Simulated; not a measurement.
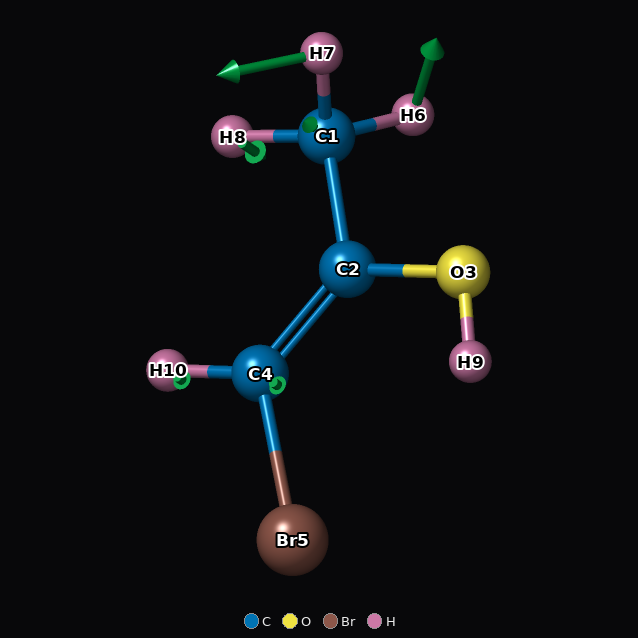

The arrows show one normal mode. Harmonic vibrations computed with RKS PBE0-D4/def2-TZVP at a stationary point of the same level.

Q: What kind of motion is it?

A: A torsion or out-of-plane motion in which bond lengths and bond angles hardly change.

Q: Estimate its harmonic wavenumber.

A: 169 cm⁻¹; it is mode 1 of 24 counted from the lowest.

The PBE0-D4/def2-TZVP vibrational analysis behind this (10 atoms in its input) took 3.1 min on 4 threads of Arm Neoverse V1. The host was shared, and the program was a development build.
